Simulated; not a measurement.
# As2O: one candidate structure, part 2 of 3

Where does As2O go from the start given, anti-rutile type (P4_2/mnm, No. 136)?

DFT PBE, scalar-relativistic, plane waves, PAW.

### Step 3. The relaxation

input.yaml: that of step 2 with these lines changed.

```diff
@@ -15,3 +15,3 @@
 kpoints:
-  mp_grid: { grid: [4, 4, 6] }
+  mp_grid: { grid: [8, 8, 10] }
 hamiltonian:
@@ -20,3 +20,2 @@
   occupations: { method: gaussian, width: 0.1 }
-  lower_state_search: "off"
 output:
@@ -25 +24,6 @@
   eigenvalues: true
+relax:
+  adjacent_minimum: "off"
+  f_tol: 0.01
+  max_steps: 80
+  cell: { stress_tol: 0.05 }
```

Started as:

```
$ dft run input.yaml --threads 1 --pin off --max-ram 2560MiB --backend cpu --events-out ev --progress --plain --runs-dir out
```

Log:

```text
Warning: RAYON_NUM_THREADS=1 ignored (pool sized by the plan → 1); use --threads N
Engine: dft, aarch64-unknown-linux-gnu
Pseudopotentials: kind: paw
Pseudopotential: As, paw, valence charge 15, recommended cutoff 420 eV (normal), As.paw
Pseudopotential: O, paw, valence charge 6, recommended cutoff 420 eV (normal), O.paw
Functional definition: PBE
  parameter kappa = 0.804
  parameter beta = 0.06672455060314922
  exchange = pbe_x(kappa = kappa, mu = beta*pi^2/3)
  correlation = pbe_c(beta = beta)
Crystal: 6 atoms, lattice volume = 104.487 Å³
Basis set: ecut = 420 eV, 2023 PW (Γ), exchange–correlation on 80×80×48 points (8 copies of the dense FFT grid, shifted against one another)
Bands: 44, of which v1, the nominal top of the filled ones, is band 36 counted from 1 (35 counted from 0)
Symmetry: 16 space group operations
Space group: P42/mnm (ITA 136), of the structure as read, at distance tolerance 4.7e-5 Å
k-points: 90 of 640
Non-local potential: As, projectors of the file, l = 0: 2, l = 1: 2, l = 2: 3, l = 3: 1
Non-local potential: O, projectors of the file, l = 0: 2, l = 1: 2, l = 2: 1
PAW form: soft (Blöchl's): semilocal exchange-correlation on the pseudo side does not see the compensation charge
PAW one-centre angular grid: As, 590 points (default); XC on 64 Gauss nodes
PAW one-centre angular grid: O, 110 points (default); XC on 64 Gauss nodes
Initial density: superposition of atomic densities (neutral atoms: chi_scale 0, normalization atom), corrected by the library's trained network
Initial wavefunctions: pseudopotential atomic-orbital guess
Functional: x = pbe(κ = 0.804, μ = 0.2195149727645171), c = pbe(β = 0.06672455060314922)
SCF iter   1: F=—  HF=-20551.579324 eV  |F-HF|=—  |Δ(HF+E_count)|=         —  Δρ=7.52e-3  dr2=6.42e-2  ethr=1.77e-3  ⟨swp⟩=5.7  Hψ=14219  notcnv=0
preconditioner: auto → Kerker (q_TF=auto, 2.564 Å⁻¹)  [metal: Δε(μ)=0.013 eV  Ē_g=9.359 eV  σ=0.100 eV  W_gap=0.07  n_scr=30 (ndim 8)  ℏωp=20.5 eV  f_vac=0.000  D(μ)=3.10/eV (n_scr^D=22)]
SCF iter   2: F=—  HF=-20551.571143 eV  |F-HF|=—  |Δ(HF+E_count)|=   8.18e-3  Δρ=3.74e-3  dr2=2.02e-2  ethr=8.92e-5  ⟨swp⟩=1.0  Hψ=4680  notcnv=0  defer=1
SCF iter   3: F=—  HF=-20551.567568 eV  |F-HF|=—  |Δ(HF+E_count)|=   3.58e-3  Δρ=7.13e-4  dr2=1.07e-3  ethr=2.80e-5  ⟨swp⟩=2.3  Hψ=4743  notcnv=0  defer=1
SCF iter   4: F=—  HF=-20551.567178 eV  |F-HF|=—  |Δ(HF+E_count)|=   3.90e-4  Δρ=4.05e-4  dr2=2.65e-4  ethr=1.49e-6  ⟨swp⟩=2.1  Hψ=6636  notcnv=0  defer=1
SCF iter   5: F=—  HF=-20551.567120 eV  |F-HF|=—  |Δ(HF+E_count)|=   5.81e-5  Δρ=1.41e-4  dr2=2.18e-5  ethr=3.68e-7  ⟨swp⟩=2.1  Hψ=4981  notcnv=0  defer=1
SCF iter   6: F=—  HF=-20551.567083 eV  |F-HF|=—  |Δ(HF+E_count)|=   3.64e-5  Δρ=3.75e-5  dr2=1.71e-6  ethr=3.03e-8  ⟨swp⟩=2.7  Hψ=6894  notcnv=0  defer=1
SCF iter   7: F=—  HF=-20551.567083 eV  |F-HF|=—  |Δ(HF+E_count)|=   2.07e-7  Δρ=8.20e-6  dr2=9.03e-8  ethr=1.39e-10  ⟨swp⟩=6.2  Hψ=17236  notcnv=0
SCF iter   8: F=-20551.567083 eV  HF=-20551.567083 eV  |F-HF|=3.06e-10  |Δ(HF+E_count)|=   4.65e-8  Δρ=1.82e-6  dr2=3.88e-9  ethr=1.25e-10  ⟨swp⟩=4.0  Hψ=13114  notcnv=0
SCF 1 converged in 8 iterations: F = -20551.567083 eV  dr2 = 3.88e-9
relax step   1: F+E_penalty+E_count = -20551.56708326 eV  Δ(F+E_penalty+E_count) = +0.000e0 eV  max|allowed force component| = 1.505e-1 eV/Å  Δτ_max = 0.0000 Å  P = -2.754 GPa  Ω = 104.487 Å³  (8 SCF iters, dr2 threshold 1.00e-7 eV, accepted)
Crystal: 6 atoms, lattice volume = 99.804 Å³
Basis set: ecut = 420 eV, 1967 PW (Γ), exchange–correlation on 80×80×48 points (8 copies of the dense FFT grid, shifted against one another)
Initial density: handed on by an earlier stage of this run
Initial wavefunctions: those handed on with the density
iter 1 solved again at ethr=4.69e-5 eV; its pass at ethr=3.10e-3 eV (dr2=3.38e-2 eV) is discarded
SCF iter   1: F=—  HF=-20551.738184 eV  |F-HF|=—  |Δ(HF+E_count)|=         —  Δρ=5.67e-3  dr2=3.40e-2  ethr=4.69e-5  ⟨swp⟩=1.0  Hψ=17347  notcnv=0
preconditioner: auto → Kerker (q_TF=auto, 2.584 Å⁻¹)  [metal: Δε(μ)=0.006 eV  Ē_g=9.664 eV  σ=0.100 eV  W_gap=0.04  n_scr=38 (ndim 8)  ℏωp=21.0 eV  f_vac=0.000  D(μ)=3.48/eV (n_scr^D=30)]
SCF iter   2: F=—  HF=-20551.731843 eV  |F-HF|=—  |Δ(HF+E_count)|=   6.34e-3  Δρ=3.34e-3  dr2=1.49e-2  ethr=4.69e-5  ⟨swp⟩=1.0  Hψ=3960  notcnv=0
SCF iter   3: F=—  HF=-20551.727263 eV  |F-HF|=—  |Δ(HF+E_count)|=   4.58e-3  Δρ=5.90e-4  dr2=5.31e-4  ethr=2.06e-5  ⟨swp⟩=2.0  Hψ=5512  notcnv=0
SCF iter   4: F=—  HF=-20551.727185 eV  |F-HF|=—  |Δ(HF+E_count)|=   7.75e-5  Δρ=1.65e-4  dr2=3.11e-5  ethr=7.37e-7  ⟨swp⟩=2.0  Hψ=7152  notcnv=0
SCF iter   5: F=—  HF=-20551.727145 eV  |F-HF|=—  |Δ(HF+E_count)|=   4.03e-5  Δρ=1.13e-4  dr2=1.43e-5  ethr=4.32e-8  ⟨swp⟩=2.0  Hψ=7210  notcnv=0
SCF iter   6: F=—  HF=-20551.727148 eV  |F-HF|=—  |Δ(HF+E_count)|=   2.74e-6  Δρ=3.14e-5  dr2=1.24e-6  ethr=1.98e-8  ⟨swp⟩=2.0  Hψ=5214  notcnv=0
SCF iter   7: F=-20551.727148 eV  HF=-20551.727148 eV  |F-HF|=1.51e-9  |Δ(HF+E_count)|=   6.50e-8  Δρ=9.43e-6  dr2=1.10e-7  ethr=8.33e-10  ⟨swp⟩=5.0  Hψ=16470  notcnv=0
SCF 2 converged in 7 iterations: F = -20551.727148 eV  dr2 = 1.10e-7
relax step   2: F+E_penalty+E_count = -20551.72714777 eV  Δ(F+E_penalty+E_count) = -1.601e-1 eV  max|allowed force component| = 3.014e-1 eV/Å  Δτ_max = 0.0526 Å  P = +0.245 GPa  Ω = 99.804 Å³  energy of the carried Pulay correction = +7.229e-3 eV  (7 SCF iters, dr2 threshold 6.00e-7 eV, accepted)
Crystal: 6 atoms, lattice volume = 94.361 Å³
Basis set: ecut = 420 eV, 1839 PW (Γ), exchange–correlation on 80×80×48 points (8 copies of the dense FFT grid, shifted against one another)
iter 1 solved again at ethr=6.76e-5 eV; its pass at ethr=3.10e-3 eV (dr2=4.87e-2 eV) is discarded
SCF iter   1: F=—  HF=-20551.937092 eV  |F-HF|=—  |Δ(HF+E_count)|=         —  Δρ=8.03e-3  dr2=4.99e-2  ethr=6.76e-5  ⟨swp⟩=2.3  Hψ=19721  notcnv=0
preconditioner: auto → Kerker (q_TF=auto, 2.608 Å⁻¹)  [metal: Δε(μ)=0.003 eV  Ē_g=10.052 eV  σ=0.100 eV  W_gap=0.02  n_scr=38 (ndim 8)  ℏωp=21.6 eV  f_vac=0.000  D(μ)=4.90/eV (n_scr^D=46)]
SCF iter   2: F=—  HF=-20551.927379 eV  |F-HF|=—  |Δ(HF+E_count)|=   9.71e-3  Δρ=4.57e-3  dr2=2.05e-2  ethr=6.76e-5  ⟨swp⟩=1.0  Hψ=3962  notcnv=0
SCF iter   3: F=—  HF=-20551.921301 eV  |F-HF|=—  |Δ(HF+E_count)|=   6.08e-3  Δρ=7.56e-4  dr2=8.91e-4  ethr=2.84e-5  ⟨swp⟩=2.0  Hψ=5856  notcnv=0
SCF iter   4: F=—  HF=-20551.921287 eV  |F-HF|=—  |Δ(HF+E_count)|=   1.33e-5  Δρ=2.75e-4  dr2=9.48e-5  ethr=1.24e-6  ⟨swp⟩=2.0  Hψ=6877  notcnv=0
SCF iter   5: F=—  HF=-20551.921161 eV  |F-HF|=—  |Δ(HF+E_count)|=   1.26e-4  Δρ=1.43e-4  dr2=1.80e-5  ethr=1.32e-7  ⟨swp⟩=2.0  Hψ=7211  notcnv=0
SCF iter   6: F=—  HF=-20551.921163 eV  |F-HF|=—  |Δ(HF+E_count)|=   1.78e-6  Δρ=3.68e-5  dr2=1.10e-6  ethr=2.49e-8  ⟨swp⟩=2.1  Hψ=5589  notcnv=0
SCF iter   7: F=-20551.921163 eV  HF=-20551.921163 eV  |F-HF|=8.10e-9  |Δ(HF+E_count)|=   1.66e-7  Δρ=1.32e-5  dr2=1.89e-7  ethr=8.33e-10  ⟨swp⟩=5.2  Hψ=16442  notcnv=0
SCF 3 converged in 7 iterations: F = -20551.921163 eV  dr2 = 1.89e-7
relax step   3: F+E_penalty+E_count = -20551.92116291 eV  Δ(F+E_penalty+E_count) = -1.940e-1 eV  max|allowed force component| = 4.604e-1 eV/Å  Δτ_max = 0.0651 Å  P = +4.477 GPa  Ω = 94.361 Å³  energy of the carried Pulay correction = +1.606e-2 eV  (7 SCF iters, dr2 threshold 6.00e-7 eV, accepted)
[... from here on, the SCF cycles and remarks between the steps are left out ...]
relax step   4: F+E_penalty+E_count = -20552.12708133 eV  Δ(F+E_penalty+E_count) = -2.059e-1 eV  max|allowed force component| = 5.489e-1 eV/Å  Δτ_max = 0.0655 Å  P = +9.672 GPa  Ω = 89.115 Å³  energy of the carried Pulay correction = +2.504e-2 eV  (7 SCF iters, dr2 threshold 6.00e-7 eV, accepted)
relax step   5: F+E_penalty+E_count = -20552.36588572 eV  Δ(F+E_penalty+E_count) = -2.388e-1 eV  max|allowed force component| = 5.041e-1 eV/Å  Δτ_max = 0.0676 Å  P = +14.844 GPa  Ω = 84.794 Å³  energy of the carried Pulay correction = +3.282e-2 eV  (7 SCF iters, dr2 threshold 6.00e-7 eV, accepted)
relax step   6: F+E_penalty+E_count = -20552.64589785 eV  Δ(F+E_penalty+E_count) = -2.800e-1 eV  max|allowed force component| = 4.161e-1 eV/Å  Δτ_max = 0.0741 Å  P = +17.834 GPa  Ω = 82.290 Å³  energy of the carried Pulay correction = +3.749e-2 eV  (7 SCF iters, dr2 threshold 6.00e-7 eV, accepted)
relax step   7: F+E_penalty+E_count = -20553.32638170 eV  Δ(F+E_penalty+E_count) = -6.805e-1 eV  max|allowed force component| = 4.283e-1 eV/Å  Δτ_max = 0.0469 Å  P = +2.356 GPa  Ω = 91.411 Å³  energy of the carried Pulay correction = +2.105e-2 eV  (7 SCF iters, dr2 threshold 6.00e-7 eV, accepted)
relax step   8: F+E_penalty+E_count = -20553.53433827 eV  Δ(F+E_penalty+E_count) = -2.080e-1 eV  max|allowed force component| = 5.281e-1 eV/Å  Δτ_max = 0.0771 Å  P = +1.193 GPa  Ω = 92.718 Å³  energy of the carried Pulay correction = +1.882e-2 eV  (8 SCF iters, dr2 threshold 6.00e-7 eV, accepted)
relax step   9: F+E_penalty+E_count = -20553.87614110 eV  Δ(F+E_penalty+E_count) = -3.418e-1 eV  max|allowed force component| = 6.108e-1 eV/Å  Δτ_max = 0.1127 Å  P = +0.684 GPa  Ω = 95.042 Å³  energy of the carried Pulay correction = +1.493e-2 eV  (7 SCF iters, dr2 threshold 6.00e-7 eV, accepted)
relax step  10: F+E_penalty+E_count = -20553.94845459 eV  Δ(F+E_penalty+E_count) = -7.231e-2 eV  max|allowed force component| = 6.157e-1 eV/Å  Δτ_max = 0.0152 Å  P = -0.113 GPa  Ω = 96.206 Å³  energy of the carried Pulay correction = +1.301e-2 eV  (7 SCF iters, dr2 threshold 6.00e-7 eV, accepted)
relax step  11: F+E_penalty+E_count = -20554.29332240 eV  Δ(F+E_penalty+E_count) = -3.449e-1 eV  max|allowed force component| = 4.755e-1 eV/Å  Δτ_max = 0.1954 Å  P = +3.680 GPa  Ω = 102.710 Å³  energy of the carried Pulay correction = +2.705e-3 eV  (8 SCF iters, dr2 threshold 6.00e-7 eV, accepted)
relax step  12: F+E_penalty+E_count = -20554.34680766 eV  Δ(F+E_penalty+E_count) = -5.349e-2 eV  max|allowed force component| = 2.699e-2 eV/Å  Δτ_max = 0.0313 Å  P = -0.011 GPa  Ω = 104.053 Å³  energy of the carried Pulay correction = +6.556e-4 eV  (7 SCF iters, dr2 threshold 6.00e-7 eV, accepted)
relax step  13: F+E_penalty+E_count = -20554.34674498 eV  Δ(F+E_penalty+E_count) = +6.268e-5 eV  max|allowed force component| = 1.049e-3 eV/Å  Δτ_max = 0.0032 Å  P = -0.008 GPa  Ω = 104.331 Å³  energy of the carried Pulay correction = +2.345e-4 eV  (6 SCF iters, dr2 threshold 1.63e-7 eV, accepted)
relax step  14: F+E_penalty+E_count = -20554.34677272 eV  Δ(F+E_penalty+E_count) = -2.774e-5 eV  max|allowed force component| = 3.777e-4 eV/Å  Δτ_max = 0.0001 Å  P = -0.006 GPa  Ω = 104.320 Å³  energy of the carried Pulay correction = +2.514e-4 eV  (6 SCF iters, dr2 threshold 1.15e-8 eV, accepted)
relax step  15: F+E_penalty+E_count = -20554.44600145 eV  Δ(F+E_penalty+E_count) = -9.923e-2 eV  max|allowed force component| = 2.001e-3 eV/Å  Δτ_max = 0.0000 Å  P = +1.172 GPa  Ω = 104.320 Å³  stress off target by 1.78e0 GPa  SCF on the basis re-selected at this cell (its energy is not comparable with the rows above)  (9 SCF iters)
relax step  16: F+E_penalty+E_count = -20554.46034130 eV  Δ(F+E_penalty+E_count) = -1.434e-2 eV  max|allowed force component| = 6.859e-3 eV/Å  Δτ_max = 0.0201 Å  P = +0.319 GPa  Ω = 106.649 Å³  energy of the carried Pulay correction = -3.372e-3 eV  (6 SCF iters, dr2 threshold 6.00e-7 eV, accepted)
relax step  17: F+E_penalty+E_count = -20554.46068786 eV  Δ(F+E_penalty+E_count) = -3.466e-4 eV  max|allowed force component| = 4.969e-4 eV/Å  Δτ_max = 0.0095 Å  P = +0.032 GPa  Ω = 107.714 Å³  energy of the carried Pulay correction = -4.905e-3 eV  (6 SCF iters, dr2 threshold 5.27e-7 eV, accepted)
relax step  18: F+E_penalty+E_count = -20554.46681701 eV  Δ(F+E_penalty+E_count) = -6.129e-3 eV  max|allowed force component| = 9.053e-4 eV/Å  Δτ_max = 0.0000 Å  P = +0.123 GPa  Ω = 107.714 Å³  stress off target by 1.53e-1 GPa  SCF on the basis re-selected at this cell (its energy is not comparable with the rows above)  (7 SCF iters)
relax step  19: F+E_penalty+E_count = -20554.46646275 eV  Δ(F+E_penalty+E_count) = +3.543e-4 eV  max|allowed force component| = 1.059e-4 eV/Å  Δτ_max = 0.0026 Å  P = +0.009 GPa  Ω = 108.069 Å³  energy of the carried Pulay correction = -5.223e-4 eV  (6 SCF iters, dr2 threshold 5.84e-8 eV, accepted)
iter 1 solved again at ethr=3.05e-8 eV; its pass at ethr=3.10e-3 eV (dr2=2.19e-5 eV) is discarded
SCF iter   1: F=—  HF=-20554.467048 eV  |F-HF|=—  |Δ(HF+E_count)|=         —  Δρ=2.46e-5  dr2=7.30e-8  ethr=3.05e-8  ⟨swp⟩=3.2  Hψ=24451  notcnv=0
SCF iter   2: F=—  HF=-20554.466980 eV  |F-HF|=—  |Δ(HF+E_count)|=   6.83e-5  Δρ=1.21e-5  dr2=1.38e-8  ethr=1.01e-10  ⟨swp⟩=2.6  Hψ=7473  notcnv=0
SCF iter   3: F=—  HF=-20554.466981 eV  |F-HF|=—  |Δ(HF+E_count)|=   9.80e-7  Δρ=3.18e-6  dr2=2.15e-9  ethr=1.92e-11  ⟨swp⟩=2.0  Hψ=5306  notcnv=0
SCF iter   4: F=—  HF=-20554.466981 eV  |F-HF|=—  |Δ(HF+E_count)|=   5.79e-8  Δρ=4.08e-7  dr2=3.47e-10  ethr=2.99e-12  ⟨swp⟩=3.0  Hψ=7673  notcnv=0
SCF iter   5: F=—  HF=-20554.466981 eV  |F-HF|=—  |Δ(HF+E_count)|=  1.75e-10  Δρ=2.43e-7  dr2=1.52e-10  ethr=1.00e-12  ⟨swp⟩=2.0  Hψ=7164  notcnv=0
SCF iter   6: F=-20554.466981 eV  HF=-20554.466981 eV  |F-HF|=1.46e-11  |Δ(HF+E_count)|=  1.09e-10  Δρ=9.42e-8  dr2=2.07e-11  ethr=1.00e-12  ⟨swp⟩=3.0  Hψ=13865  notcnv=0
SCF 20 converged in 6 iterations: F = -20554.466981 eV  dr2 = 2.07e-11
relax step  20: F+E_penalty+E_count = -20554.46698112 eV  Δ(F+E_penalty+E_count) = -5.184e-4 eV  max|allowed force component| = 7.765e-5 eV/Å  Δτ_max = 0.0000 Å  P = +0.012 GPa  Ω = 108.069 Å³  stress off target by 1.72e-2 GPa  SCF on the basis re-selected at this cell (its energy is not comparable with the rows above)  (6 SCF iters)
basis re-selected at this cell: Δ(F+E_penalty+E_count) = -5.184e-4 eV, ΔP = +0.003 GPa vs the last step (what re-selecting the basis moved, of the pressure what is left beyond the Pulay correction that the steps carried, after the strain that the cell walked since its last selection, with what the two solves' SCF thresholds leave and, on support functions, any second-order correction that the steps lacked; it is no measure of the basis error at this ecutwfc). This SCF's stress stands 1.72e-2 GPa from its target on what of the cell is left free (relax.cell.stress_tol is 5.00e-2 GPa) and its largest allowed force component is 7.76e-5 eV/Å (relax.f_tol is 1.00e-2 eV/Å): within both
SCF converged after 6 iterations
Free energy (F): -20554.466981 eV
Harris-Foulkes:  -20554.466981 eV  (|F-HF|=1.46e-11)
Internal energy: -20554.447791 eV  (E = F + TS)
E sigma→0 (E₀):  -20554.457386 eV
Entropy (-TS):   -0.019190 eV (-3.198 meV/atom)
Fermi energy:    9.224147 eV
--- Per-component energies (eV) ---
  E_band       = -1047.144572
  E_kinetic    = 753.931433
  E_local      = -7787.181838  (includes V_loc(G=0)·N_el)
  E_nonlocal   = -2584.438798
  E_hartree    = 4104.974369
  E_xc         = -459.767504
  E_vxc        = -498.892402  (∫ρ·V_xc dr)
  E_paw        = -7655.145516  (= ΣΔE_a)
  E_vpaw       = 859.483552  (= ΣTr[D̂ρ^β])
  E_aug_tail   = 0.004908  (compensation charges beyond the density's cutoff)
  E_ewald      = -6926.824845
  E_smearing   = -0.019190  (= −TS)
  E_closure    = 0.000000  (closes the sum)
  Σ components = -20554.466981   (vs F -20554.466981, Δ=0.00e0)
--- Forces (eV/Å), atoms counted from 1 ---
  atom   1  As    -0.00007765    -0.00007765     0.00000000
  atom   2  As     0.00007765    -0.00007765     0.00000000
  atom   3  As     0.00007765     0.00007765     0.00000000
  atom   4  As    -0.00007765     0.00007765     0.00000000
  atom   5  O     -0.00000000    -0.00000000     0.00000000
  atom   6  O      0.00000000    -0.00000000     0.00000000
  max |Σ_I F_I| component: 1.26e-29 eV/Å
--- Stress (GPa, compression-positive) ---
        0.017223       0.000000       0.000000
        0.000000       0.017223       0.000000
        0.000000       0.000000       0.001474
  P = ⅓ Tr σ = 0.0120 GPa (0.120 kbar)
--- Band table (eV; the first three rows and the last of 90) ---
  k-point 0: bands = ["-27.4881", "-27.4832", "-27.4748", "-27.4748", "-27.3984", "-27.3947", "-27.3947", "-27.3877", "-27.3874", "-27.3841", "-27.3841", "-27.3835", "-27.3185", "-27.3179", "-27.3177", "-27.3177", "-27.2773", "-27.2754", "-27.2754", "-27.2737", "-11.6155", "-11.4242", "-4.1280", "-4.1280", "-2.1407", "-0.7240", "1.6997", "1.6997", "4.2396", "5.0368", "5.0368", "6.1007", "6.2424", "8.5390", "8.7932", "8.7932", "10.5767", "12.0020", "14.2245", "14.4503", "14.4503", "14.7320", "14.7320", "14.9673"]
  k-point 1: bands = ["-27.4854", "-27.4806", "-27.4722", "-27.4722", "-27.3980", "-27.3945", "-27.3945", "-27.3896", "-27.3877", "-27.3864", "-27.3864", "-27.3859", "-27.3134", "-27.3129", "-27.3128", "-27.3128", "-27.2794", "-27.2777", "-27.2777", "-27.2760", "-11.5533", "-11.3716", "-3.9836", "-3.9836", "-2.0034", "-0.5575", "1.8112", "1.8112", "4.4280", "5.0656", "5.0656", "5.6091", "5.9501", "8.8877", "8.8979", "8.8979", "10.6696", "12.1447", "12.8501", "12.8501", "13.2610", "14.4083", "14.6343", "15.0688"]
  k-point 2: bands = ["-27.4789", "-27.4747", "-27.4659", "-27.4659", "-27.3966", "-27.3953", "-27.3942", "-27.3942", "-27.3923", "-27.3920", "-27.3920", "-27.3879", "-27.2995", "-27.2993", "-27.2992", "-27.2992", "-27.2851", "-27.2836", "-27.2836", "-27.2822", "-11.3842", "-11.2307", "-3.5696", "-3.5696", "-1.5991", "-0.0680", "2.1297", "2.1297", "4.5499", "4.9881", "5.1305", "5.1305", "5.2403", "9.0912", "9.0912", "9.6293", "10.5024", "10.5024", "10.7837", "10.8578", "12.0372", "12.5621", "14.9389", "15.1997"]
  k-point 89: bands = ["-27.4640", "-27.4640", "-27.4530", "-27.4530", "-27.4095", "-27.4095", "-27.4090", "-27.4090", "-27.3911", "-27.3911", "-27.3910", "-27.3910", "-27.2994", "-27.2994", "-27.2989", "-27.2989", "-27.2600", "-27.2600", "-27.2599", "-27.2599", "-10.8630", "-10.8630", "-2.0994", "-2.0994", "1.0874", "1.0874", "2.7705", "2.7705", "3.3518", "3.3518", "4.3516", "4.3516", "5.8434", "5.8434", "6.8539", "6.8539", "9.8440", "9.8440", "10.5565", "10.5565", "12.9632", "12.9632", "14.8785", "14.8785"]
--- Relaxed structure (17 steps of the walk, 17 accepted, 3 SCFs on fresh bases) ---
  F+E_penalty+E_count = -20554.46698112 eV   max|allowed force component| = 7.765e-5 eV/Å   (the final SCF, on the basis selected at the relaxed cell)
  cell:  # Å, volume = 108.0691 Å³
    - [6.265752824286023, -2.139493105724754e-33, 0.0]
    - [-2.139493105724754e-33, 6.265752824286023, 0.0]
    - [0.0, 0.0, 2.75267635702138]
  atoms:
    - { symbol: As, position: [0.20533495674724644, 0.20533495674724644, 0.0] }
    - { symbol: As, position: [0.2946650432527536, 0.7053349567472466, 0.5] }
    - { symbol: As, position: [0.7946650432527538, 0.7946650432527538, 0.0] }
    - { symbol: As, position: [0.7053349567472466, 0.2946650432527536, 0.5] }
    - { symbol: O, position: [1.2722960206427134e-18, 1.7933078676376824e-19, 0.0] }
    - { symbol: O, position: [0.5, 0.5, 0.5] }
```

It took 8.9 min on 1 thread of Arm Neoverse V2, shared host; peak memory 0.59 GiB.

The steps of the relaxation:

| step | energy from step 1 (eV/cell) | largest force component (eV/Å) | pressure (GPa) | volume (Å³) |
| --- | --- | --- | --- | --- |
| 1 | 0.0000 | 0.1505 | -2.75 | 104.49 |
| 2 | -0.1601 | 0.3014 | 0.24 | 99.80 |
| 3 | -0.3541 | 0.4604 | 4.48 | 94.36 |
| 4 | -0.5600 | 0.5489 | 9.67 | 89.12 |
| 5 | -0.7988 | 0.5041 | 14.84 | 84.79 |
| 6 | -1.0788 | 0.4161 | 17.83 | 82.29 |
| 7 | -1.7593 | 0.4283 | 2.36 | 91.41 |
| 8 | -1.9673 | 0.5281 | 1.19 | 92.72 |
| 9 | -2.3091 | 0.6108 | 0.68 | 95.04 |
| 10 | -2.3814 | 0.6157 | -0.11 | 96.21 |
| 11 | -2.7262 | 0.4755 | 3.68 | 102.71 |
| 12 | -2.7797 | 0.0270 | -0.01 | 104.05 |
| 13 | -2.7797 | 0.0010 | -0.01 | 104.33 |
| 14 | -2.7797 | 0.0004 | -0.01 | 104.32 |
| 15 | -2.8789 | 0.0020 | 1.17 | 104.32 |
| 16 | -2.8933 | 0.0069 | 0.32 | 106.65 |
| 17 | -2.8936 | 0.0005 | 0.03 | 107.71 |
| 18 | -2.8997 | 0.0009 | 0.12 | 107.71 |
| 19 | -2.8994 | 0.0001 | 0.01 | 108.07 |
| 20 | -2.8999 | 0.0001 | 0.01 | 108.07 |

Step 1 is the start. Steps 15, 18, 20 each repeat the geometry before them on a plane-wave basis chosen anew, so the energy can jump there without any move.

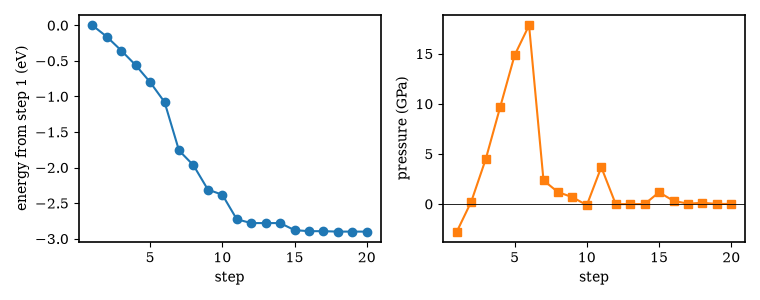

Energy and pressure along the relaxation.

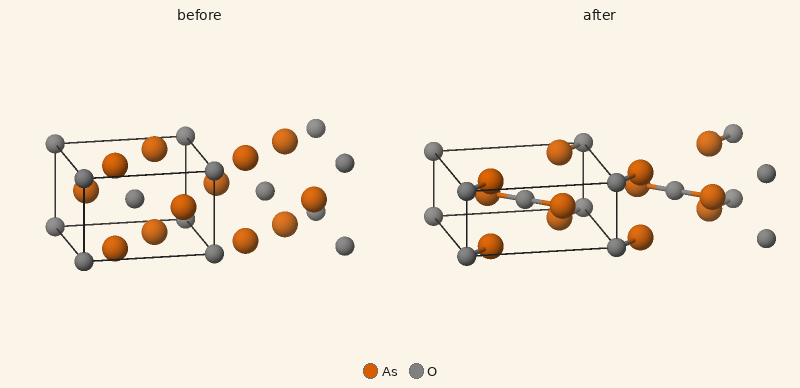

The structure before (left) and after (right) the relaxation, drawn at the same scale.

|  | before | after | change |
| --- | --- | --- | --- |
| a (Å) | 5.454 | 6.266 | +14.9 % |
| b (Å) | 5.454 | 6.266 | +14.9 % |
| c (Å) | 3.513 | 2.753 | -21.6 % |
| volume (Å³/atom) | 17.41 | 18.01 | +3.4 % |
| shortest distance (Å) | 2.307 | 1.819 | -21.1 % |
| space group (0.01 Å) | P4_2/mnm | P4_2/mnm | same |

The run keeps the 16 symmetry operations of the start, so it could not have lowered the symmetry.

(Part 2 of 3 ends here.)
